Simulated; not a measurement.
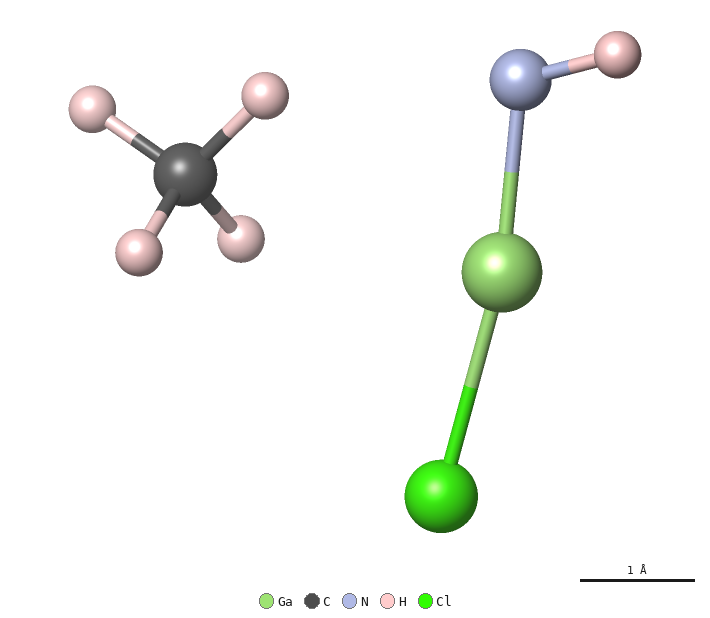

Figure made from data computed with an electronic-structure code.

Ball-and-stick drawing of a structure. Every bond is drawn as one stick, whatever its order.

Description:

The species is CH5ClGaN. Judged by distances it falls into 2 fragments: ClGaHN, CH4. This geometry has Cs symmetry. Coordination, clear cases only: 1 C tetrahedral; 1 N bent.

Time and hardware: the PBE0-D4/def2-TZVP run behind this (9 atoms in its input) needed 29 s of wall time on 4 threads of AMD EPYC 7B13. The host was shared, so the time is rough. The program was a development build.
